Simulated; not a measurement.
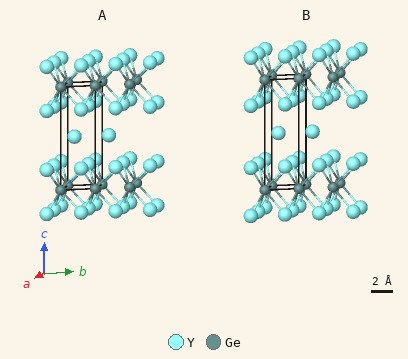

Two geometries of a crystal of Y3Ge (a generated structure, set up in P-6m2), drawn at one scale. One is the start of a relaxation, the other its converged end. The picture is a ball-and-stick view of the cell of the calculation, repeated 1 × 2 × 1 with one cell outlined, seen slightly off an axis.

Level of theory: DFT PBE, scalar-relativistic, plane waves, PAW. (plane-wave cutoff 420 eV; k-point mesh 18 × 18 × 4; occupations gaussian; smearing width 0.1 eV; no spin polarisation; cell and atoms relaxed; force threshold 0.01 eV/Å; at most 80 steps)

### Which geometry has the lower energy?

Structure A is the relaxed one. After 3 accepted moves (4 points after the start) the energy has fallen by 34.3 meV per atom. The largest force component goes from 0.2 to 0.0052 eV/Å. Pressure: −2.67 GPa at the start and 0.01 GPa at the end. The SCF was repeated once at an unchanged geometry on a basis and grid sized afresh for the cell, which shifted the energy by 0.1 meV per atom at most. The largest moves relative to the cell, 0.041 Å, are those of Y atoms. Ge stays in place. Cell: a = b 3.567 → 3.601 Å (+0.9 %), c 10.994 → 10.289 Å (−6.4 %). Volume −4.6 %. Near-neighbour distances that change, for instance: Ge–Y 3.161 → 3.029 Å, Y–Y 3.567 → 3.601 Å. Among the angles between lasting bonds that change: Y–Ge–Y 98.7° → 93.3°, Ge–Y–Ge 68.7° → 72.9°, Y–Ge–Y 68.7° → 72.9°. The space group stays P-6m2 (No. 187).

Run time: the PBE cell relaxation behind this (4 atoms in its input) needed 2.5 min of wall time on one thread of Intel Xeon Platinum 8375C (Ice Lake), with a peak memory of 0.66 GiB. The command was `dft run input.yaml --threads 1 --pin off --max-ram 2560MiB --backend cpu --events-out ev --progress --plain --runs-dir out`. The host was shared with other jobs. The program was a development build.
